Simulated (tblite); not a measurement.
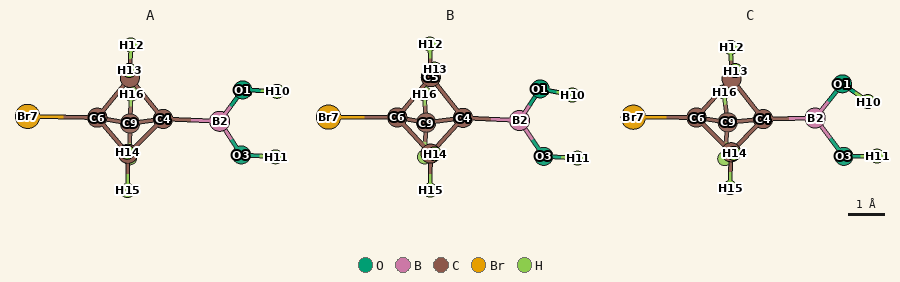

3 geometries from one relaxation of C₅H₈BBrO₂, in shuffled order. The picture is a ball-and-stick view, seen at a tilt.

Method: GFN2-xTB geometry optimisation, gas phase (tblite). 

### Order the frames from highest to lowest energy.

C, B, A. They are steps 0, 10, 42, at +1.606 eV, +0.071 eV relative to the last. After 42 geometry steps the energy has fallen by 1.606 eV. The atom that moves furthest after the best rigid fit is an H atom (0.48 Å). Largest moves by element: H 0.48 Å, B 0.25 Å, Br 0.24 Å, O 0.23 Å, C 0.12 Å. Some distances before and after: Br–C 1.768 → 1.949 Å, B–O 1.480 → 1.350 Å, B–C 1.456 → 1.584 Å, B–O 1.447 → 1.350 Å. Among the angles between lasting bonds that change: O–B–O 114.1° → 124.8°, B–O–H 109.0° → 118.3°, H–C–H 118.9° → 111.3°. Groups turn about B–O by about 40°. The run took 0.55 s on 1 thread of Arm Neoverse N1, with other jobs on the host.
